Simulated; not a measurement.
# I(V) of Au(100) / 2 layers MgO / Au(100), part 2 of 2

How much leaks through the barrier in Au(100) / 2 layers MgO / Au(100)?

unnamed code; plane-wave DFT, PBE+D3(BJ), PAW files; relaxation of a short slab with its lowest layers held; PAW set soft_1 (the session's first sound run).

So far. Step 2 (Relaxing the junction's middle): The largest force component on a free atom ends at 0.027 eV/Å, under the tolerance of 0.03, after 6 steps.

### Step 3. The bias sweep

This step: plane-wave DFT, PBE, PAW files; density and current solved under bias between two reservoirs (Landauer), middle relaxed in a short slab, bulk layers laid on; PAW set soft_1.

System of this step: Au(100) / 2 layers MgO / Au(100). The cell holds 29 atoms: 25 Au, 2 O and 2 Mg. Its edges and angles: a = 2.884 Å, b = 2.884 Å, c = 68.344 Å, α = 90.0°, β = 90.0°, γ = 90.0°. It derives from MgO and Au. Regions: left lead, 13 atoms (13 Au); barrier, 4 atoms (2 O and 2 Mg); right lead, 12 atoms (12 Au). Vacuum lies along c.

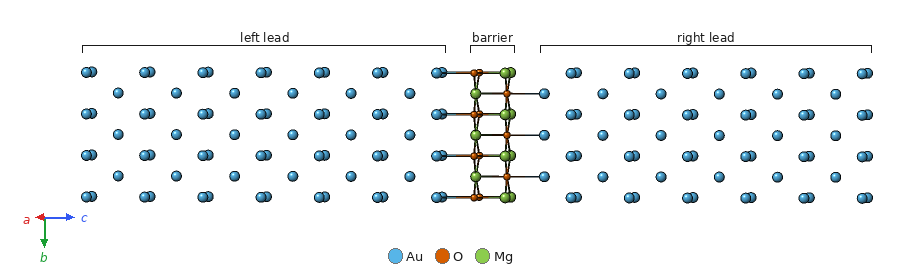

The cell of this step (gold blue, oxygen orange, magnesium green). 1×3×1 cells are drawn. Some periodic images of atoms are drawn too.

Input file input.yaml:

```yaml
crystal:
  lattice:
    - [2.8837582304, 0.0, 0.0]
    - [0.0, 2.8837582304, 0.0]
    - [0.0, 0.0, 68.344062414]
  atoms:
    - { symbol: Au, position: [0.0, 0.0, 0.1024229429] }
    - { symbol: Au, position: [0.5, 0.5, 0.1322591119] }
    - { symbol: Au, position: [0.0, 0.0, 0.162095281] }
    - { symbol: Au, position: [0.5, 0.5, 0.19193145] }
    - { symbol: Au, position: [0.0, 0.0, 0.2217676191] }
    - { symbol: Au, position: [0.5, 0.5, 0.2516037881] }
    - { symbol: Au, position: [0.0, 0.0, 0.2814399572] }
    - { symbol: Au, position: [0.5, 0.5, 0.3112761262] }
    - { symbol: Au, position: [0.0, 0.0, 0.3411122953] }
    - { symbol: Au, position: [0.5, 0.5, 0.3709484644] }
    - { symbol: Au, position: [0.0, 0.0, 0.4007846334] }
    - { symbol: Au, position: [0.5, 0.5, 0.4311914749] }
    - { symbol: Au, position: [0.0, 0.0, 0.4613456851] }
    - { symbol: O, position: [0.0, 0.0, 0.4997498167] }
    - { symbol: Mg, position: [0.5, 0.5, 0.498756434] }
    - { symbol: O, position: [0.5, 0.5, 0.5307238306] }
    - { symbol: Mg, position: [0.0, 0.0, 0.5316471109] }
    - { symbol: Au, position: [0.5, 0.5, 0.5690582858] }
    - { symbol: Au, position: [0.0, 0.0, 0.5992153666] }
    - { symbol: Au, position: [0.5, 0.5, 0.6290515356] }
    - { symbol: Au, position: [0.0, 0.0, 0.6588877047] }
    - { symbol: Au, position: [0.5, 0.5, 0.6887238738] }
    - { symbol: Au, position: [0.0, 0.0, 0.7185600428] }
    - { symbol: Au, position: [0.5, 0.5, 0.7483962119] }
    - { symbol: Au, position: [0.0, 0.0, 0.7782323809] }
    - { symbol: Au, position: [0.5, 0.5, 0.80806855] }
    - { symbol: Au, position: [0.0, 0.0, 0.837904719] }
    - { symbol: Au, position: [0.5, 0.5, 0.8677408881] }
    - { symbol: Au, position: [0.0, 0.0, 0.8975770571] }
kpoints:
  mp_grid: { grid: [7, 7, 1] }
hamiltonian:
  xc: pbe
  pseudopotentials: { kind: paw, paw: { folder: soft_1 } }
scf:
  occupations: { method: fermi_dirac, width: 0.1 }
  max_iter: 80
output:
  current_voltage:
    leads: [[4, 6], [23, 25]]
    bias: [0.25, 0.5, 1.0]
    kmesh: [18, 18]
    de: 0.036
    electrode_ends: [12, 17]
  write_potential: true
  write_density: true
  volumetric_format: npy
  elf: true
```

Command:

```sh
> dft run input.yaml --threads 4 --pin off --max-ram 15360MiB --backend cpu --events-out ev --progress --plain --runs-dir out
```

Numbers of over 12 decimals in the logs are rounded to 6 here.

What it wrote:

```text
[...]
Crystal: 29 atoms, lattice volume = 568.353 Å³
Basis set: ecut = 420 eV, 11073 PW (Γ)
Bands: 305, of which v1, the nominal top of the filled ones, is band 254 counted from 1 (253 counted from 0)
Symmetry: 8 space group operations
[...]
k-points: 10 of 49
[...]
SCF iter   1: F=—  HF=-333778.314909 eV  |F-HF|=—  |Δ(HF+E_count)|=         —  Δρ=7.89e-2  dr2=9.01e1  ethr=3.10e-3  ⟨swp⟩=6.2  Hψ=11662  notcnv=0  defer=87
[...]
SCF iter  12: F=-333766.096372 eV  HF=-333766.096372 eV  |F-HF|=5.59e-9  |Δ(HF+E_count)|=   3.32e-9  Δρ=1.13e-6  dr2=9.17e-9  ethr=1.97e-11  ⟨swp⟩=15.2  Hψ=14988  notcnv=0
SCF 1 converged in 12 iterations: F = -333766.096372 eV  dr2 = 9.17e-9
[...]
bias +0 V, iteration  1: dr2 1.21e-1 eV, mean Fermi level 15.1088 eV
bias +0 V, iteration  2: dr2 9.69e-3 eV, mean Fermi level 15.1069 eV
bias +0 V, iteration  3: dr2 3.60e-4 eV, mean Fermi level 15.1080 eV
bias +0 V, iteration  4: dr2 4.44e-5 eV, mean Fermi level 15.1087 eV
bias +0 V, iteration  5: dr2 5.71e-6 eV, mean Fermi level 15.1087 eV
bias +0 V, iteration  6: dr2 2.93e-7 eV, mean Fermi level 15.1087 eV
bias +0 V, iteration  7: dr2 1.34e-8 eV, mean Fermi level 15.1087 eV
bias +0.25 V, iteration  1: dr2 1.15e1 eV, mean Fermi level 15.1104 eV
bias +0.25 V, iteration  2: dr2 2.02e0 eV, mean Fermi level 15.1068 eV
bias +0.25 V, iteration  3: dr2 2.86e-2 eV, mean Fermi level 15.1056 eV
bias +0.25 V, iteration  4: dr2 1.60e-4 eV, mean Fermi level 15.1055 eV
bias +0.25 V, iteration  5: dr2 8.32e-6 eV, mean Fermi level 15.1054 eV
bias +0.25 V, iteration  6: dr2 1.30e-6 eV, mean Fermi level 15.1055 eV
bias +0.25 V, iteration  7: dr2 1.54e-7 eV, mean Fermi level 15.1055 eV
bias +0.25 V, iteration  8: dr2 2.43e-8 eV, mean Fermi level 15.1055 eV
bias +0.5 V, iteration  1: dr2 5.92e-5 eV, mean Fermi level 15.1024 eV
bias +0.5 V, iteration  2: dr2 7.89e-6 eV, mean Fermi level 15.1022 eV
bias +0.5 V, iteration  3: dr2 1.08e-6 eV, mean Fermi level 15.1023 eV
bias +0.5 V, iteration  4: dr2 1.69e-8 eV, mean Fermi level 15.1023 eV
bias +1 V, iteration  1: dr2 1.35e-3 eV, mean Fermi level 15.0959 eV
bias +1 V, iteration  2: dr2 1.81e-4 eV, mean Fermi level 15.0954 eV
bias +1 V, iteration  3: dr2 7.56e-6 eV, mean Fermi level 15.0954 eV
bias +1 V, iteration  4: dr2 1.98e-7 eV, mean Fermi level 15.0953 eV
bias +1 V, iteration  5: dr2 3.87e-8 eV, mean Fermi level 15.0953 eV
transmission: 226 of 2255 steps passed
transmission: 451 of 2255 steps passed
[...]
transmission: 2475 of 2475 steps passed
[...]
SCF converged after 12 iterations
Free energy (F): -333766.096372 eV
[...]
Internal energy: -333765.897847 eV  (E = F + TS)
E sigma→0 (E₀):  -333765.997110 eV
Entropy (-TS):   -0.198525 eV (-6.846 meV/atom)
Fermi energy:    15.093622 eV
[...]
--- Band table (eV; the first three rows and the last of 10) ---
  k-point 0: bands = [... 250 lower, 13.3461, 13.3498, 13.3498, 13.3516, 13.3774, 13.3774, 13.4560, 13.4560, ... 47 higher]
  k-point 1: bands = [... 250 lower, 13.2848, 13.2975, 13.3292, 13.3463, 13.4386, 13.4448, 13.5275, 13.7722, ... 47 higher]
  k-point 2: bands = [... 250 lower, 13.2309, 13.3353, 13.3412, 13.4147, 13.7770, 14.1230, 14.6344, 14.9827, ... 47 higher]
  k-point 9: bands = [... 250 lower, 17.2108, 17.4967, 17.6807, 17.7177, 17.7483, 18.0583, 18.2800, 18.3370, ... 47 higher]
--- Current–voltage curve ---
  leads      : [4, 6] from 7.00 to 27.39 and [23, 25] from 40.95 to 61.34 Å, reservoirs outside 19.98 and 48.37
  electrodes : end at 31.53 and 38.89 Å
  density    : 332 bands, filled at a thermal energy of 1.000e-1 eV; current at 300 K
  bias (V)   current (A)   every other point   every other energy   edges, levels   drop (V)   electrons moved   misfit (meV)   iterations
        +0      0.0000e0            0.0000e0             0.0000e0        0.0000e0     +0.000            0.00e0           69.7   7
     +0.25     9.6410e-7           9.7755e-7            9.6411e-7      2.8474e-13     +0.239           2.16e-3           69.3   8
      +0.5     1.9354e-6           1.9616e-6            1.9354e-6      1.2939e-12     +0.480           4.32e-3           69.0   4
        +1     3.9183e-6           3.9257e-6            3.9182e-6      1.0158e-11     +0.957           8.60e-3           70.4   5
  At 0 V the conductance is 3.8508e-6 S, 4.6306e13 S/m².
```

The job ended after 16 min (4 threads of Arm Neoverse V1, shared host; peak memory 4.7 GiB).

This run has no spin polarisation although its electron count is odd.

Numbers from this step:

* free energy: -333766.0964 eV
* energy at zero smearing: -333765.9971 eV
* Fermi energy: 15.09 eV
* conductance at 0 V: 4.63e13 S/m²
* conductance at 0 V per cell: 0.04970 G₀
* current at 0.25 V: 9.64e-7 A
* voltage drop at 0.25 V: 0.2394 V
* current at 0.5 V: 1.94e-6 A
* voltage drop at 0.5 V: 0.4796 V
* current at 1 V: 3.92e-6 A
* voltage drop at 1 V: 0.9572 V
* cell area: 8.316 Å²
* I/V at the lowest positive bias, per cell: 0.04977 G₀

Cell area 8.316 Å². Current through one cell, I against bias:

| bias (V) | current through one cell, I (μA) |
| --- | --- |
| 0.000 | 0 |
| 0.250 | 0.964 |
| 0.500 | 1.94 |
| 1.000 | 3.92 |

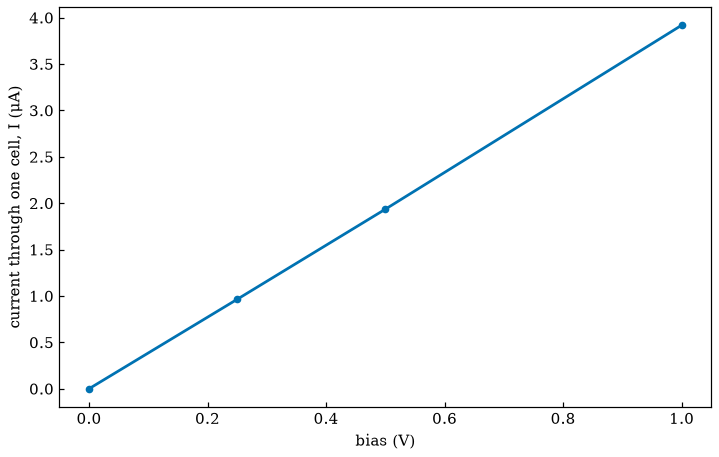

Current through one cell, I, plotted against bias.

Curves for up to five of the biases; the window between the two Fermi levels is ±V/2. The transmission per spin, zone mean by energy, zero at the mean Fermi level; read off at these points:

| energy (eV) | 0 V | 0.25 V | 0.5 V | 1 V |
| --- | --- | --- | --- | --- |
| -0.6 | - | - | - | 0.0604 |
| -0.4 | - | - | 0.0562 | 0.0563 |
| -0.2 | 0.0525 | 0.0524 | 0.0525 | 0.0525 |
| 0.0 | 0.0496 | 0.0497 | 0.0497 | 0.0498 |
| 0.2 | 0.0480 | 0.0479 | 0.0478 | 0.0477 |
| 0.4 | - | - | 0.0469 | 0.0464 |
| 0.6 | - | - | - | 0.0452 |

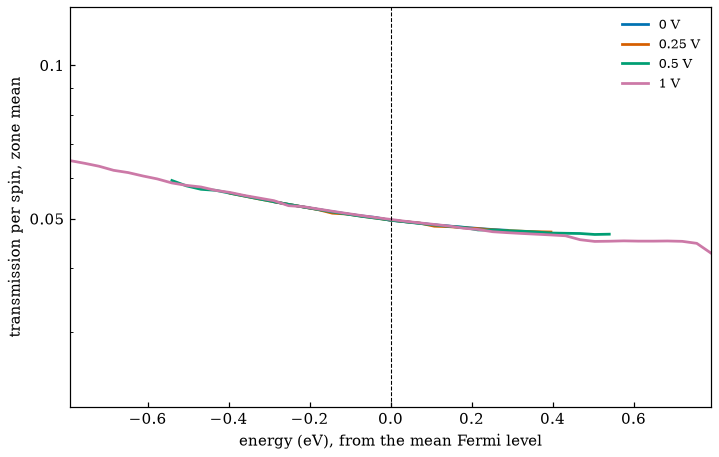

Transmission per spin, zone mean, plotted against energy.

Open channels of the leads at 0 V, zone mean against energy, zero at the Fermi level:

| energy (eV) | channels left | channels right |
| --- | --- | --- |
| -0.288 | 0.892 | 0.880 |
| -0.252 | 0.892 | 0.892 |
| -0.216 | 0.892 | 0.904 |
| -0.180 | 0.904 | 0.904 |
| -0.144 | 0.917 | 0.917 |
| -0.108 | 0.929 | 0.929 |
| -0.072 | 0.929 | 0.929 |
| -0.036 | 0.929 | 0.929 |
| 0.000 | 0.941 | 0.941 |
| 0.036 | 0.966 | 0.966 |
| 0.072 | 0.966 | 0.966 |
| 0.108 | 0.966 | 0.941 |
| 0.144 | 0.966 | 0.966 |
| 0.180 | 0.978 | 0.978 |
| 0.216 | 0.991 | 0.991 |
| 0.252 | 0.978 | 0.966 |
| 0.288 | 0.966 | 0.966 |

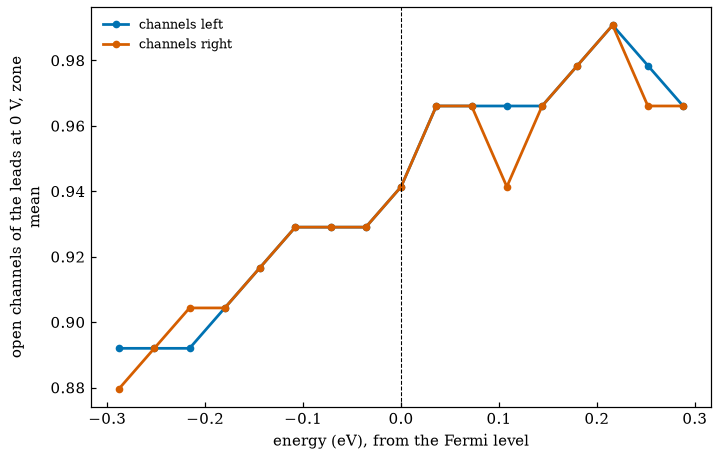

Open channels of the leads at 0 V, zone mean against energy.

Hartree potential energy less that at 0 V, planar mean against z:

| z (Å) | 0.25 V (eV) | 0.5 V (eV) | 1 V (eV) |
| --- | --- | --- | --- |
| 0 | -0.0057 | -0.0109 | -0.0216 |
| 5 | 0.106 | 0.212 | 0.424 |
| 10 | 0.120 | 0.240 | 0.479 |
| 15 | 0.118 | 0.236 | 0.472 |
| 20 | 0.116 | 0.233 | 0.463 |
| 25 | 0.117 | 0.234 | 0.466 |
| 30 | 0.113 | 0.227 | 0.452 |
| 35 | 0.0103 | 0.0200 | 0.0401 |
| 40 | -0.119 | -0.237 | -0.470 |
| 45 | -0.123 | -0.246 | -0.491 |
| 50 | -0.121 | -0.243 | -0.487 |
| 55 | -0.127 | -0.254 | -0.509 |
| 60 | -0.127 | -0.254 | -0.508 |
| 65 | -0.0810 | -0.162 | -0.323 |

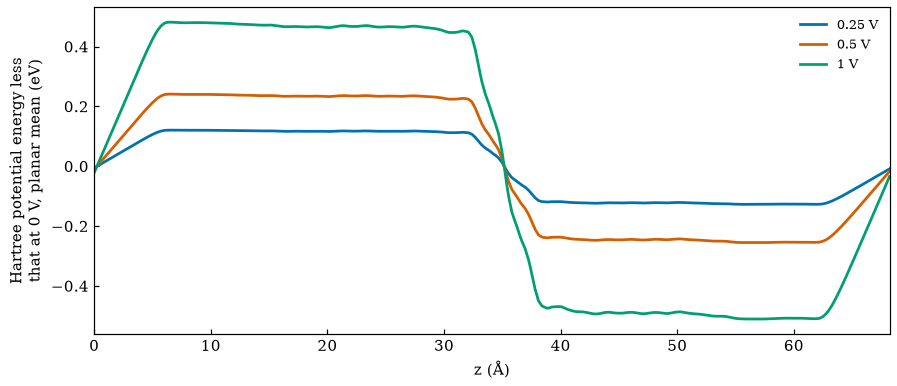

Hartree potential energy less that at 0 V, planar mean, plotted against z.

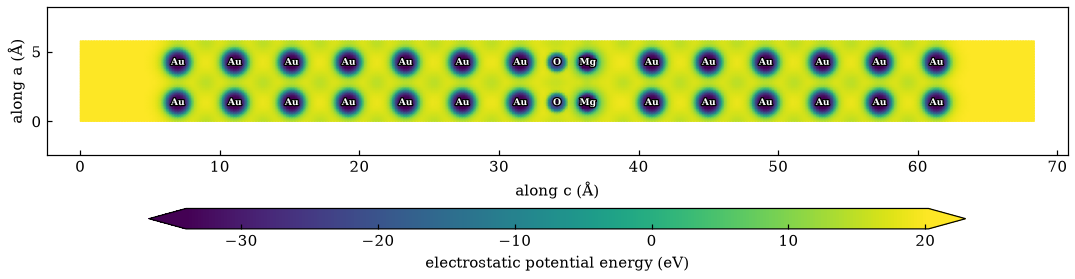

Electrostatic potential energy in the ca plane at fractional y = 0.000, with atoms of Au and O and Mg within 0.2 Å of it. With pseudopotentials it is smooth inside the atoms' cores, unlike the true potential. The map starts off the cell's origin, so that atoms lie inside it.

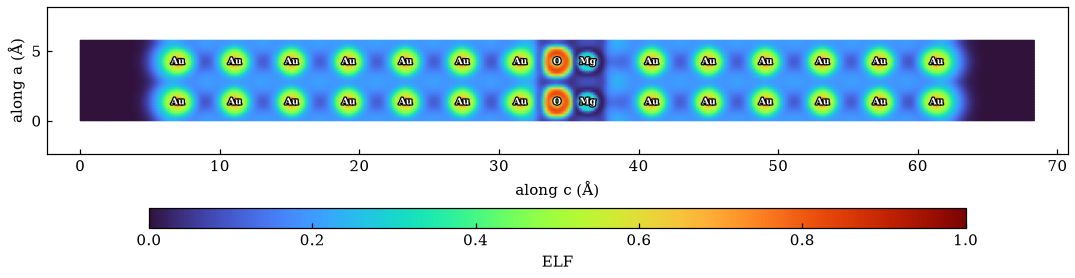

ELF in the ca plane at fractional y = 0.000, with atoms of Au and O and Mg within 0.2 Å of it. It is the smooth field of the valence electrons, not physical close to the nuclei. The map starts off the cell's origin, so that atoms lie inside it.

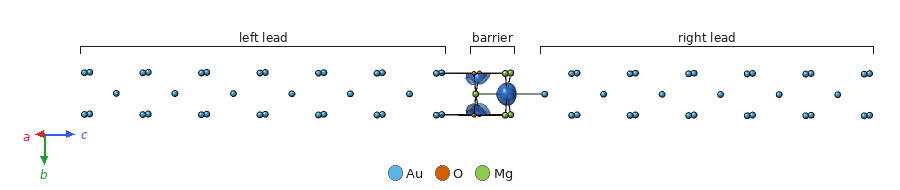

Surface of ELF = 0.79.

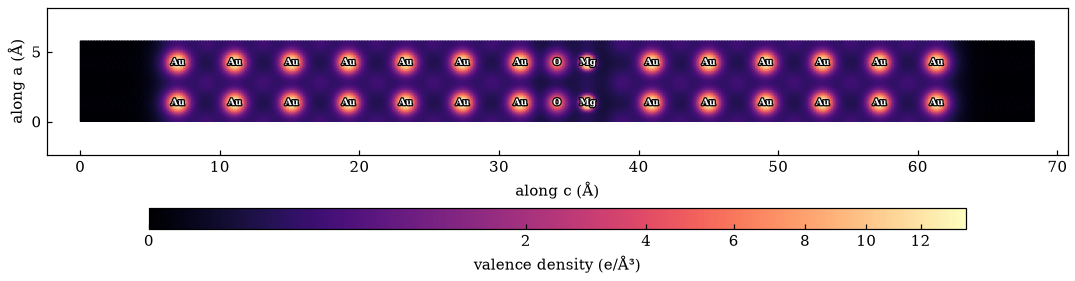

Valence density in the ca plane at fractional y = 0.000, with atoms of Au and O and Mg within 0.2 Å of it. It is the smooth field of the valence electrons, not physical close to the nuclei. The map starts off the cell's origin, so that atoms lie inside it. The colour scale is stretched toward low values.

The biased cycles converged, and the potential of a lead differs from one period to the next by at most 70 meV, more than the few hundredths of an eV wanted.

By hand: at 1 V the transmission averages 0.0505 per spin between −V/2 and V/2, so I ≈ G0 T V = 7.748×10⁻⁵ S × 0.0505 × 1 V = 3.9e-6 A, against 3.9e-6 A from the program's sum.

### Step 4. Slope of the curve

This step: plane-wave DFT, PBE, PAW files; density and current solved under bias between two reservoirs (Landauer), differences of the sweep; PAW set soft_1.

The dI/dV by differences by bias:

| bias (V) | dI/dV by differences (G0 a cell) |
| --- | --- |
| 0.125 | 0.0498 |
| 0.375 | 0.0501 |
| 0.750 | 0.0512 |

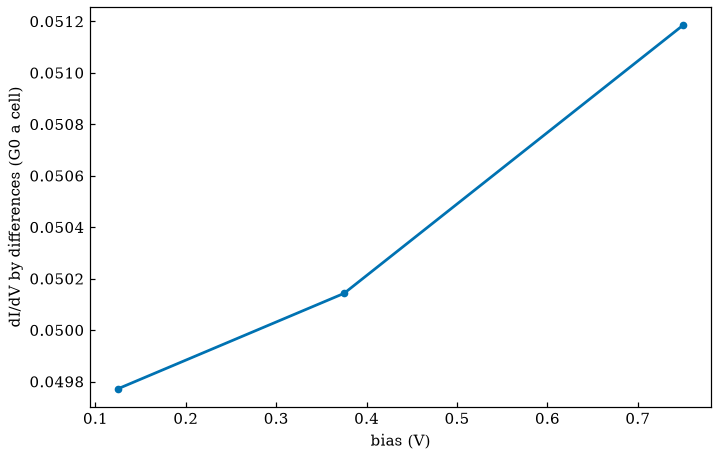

dI/dV by differences against bias.

### Step 5. What came out

```
conductance at 0 V        : 4.6e13 S/m²
current density at 0.25 V : 1.16e13 A/m²
current density at 0.5 V  : 2.33e13 A/m²
current density at 1 V    : 4.71e13 A/m²
voltage drop at 1 V       : 0.957 V
```

The junction passes 4.7e13 A/m² at 1 V and has a conductance of 4.6e13 S/m² at 0 V. With 0.050 G0 per surface cell the junction is in the tunnelling regime. 95.7 % of the bias falls between the cuts in the two leads at 1 V, the rest at the reservoirs. I/V changes by a factor of 1.0 from 0.25 to 1 V: the curve is close to ohmic. The leads' potential fails to repeat by up to 70 meV, more than the few hundredths of an eV wanted. On every other k-point the current differs by up to 1.4 % (at 0.25 V), a sign, though no proof, that the mesh serves. A semilocal functional makes the barrier's gap too small, which is expected to leave the current too high. Spin-orbit coupling is left out, which matters for Au. The MgO is strained by -3.2 % in plane.

[Logs are printed without paths, hosts, clocks, repeated set-up lines and the standing remarks that a program may print on its own settings, such as how far it seeks lower states.]

[Hosts, paths, dates, database ids (printed as entryN), source tags and the programs' standing remarks are cut or masked in the printed files.]
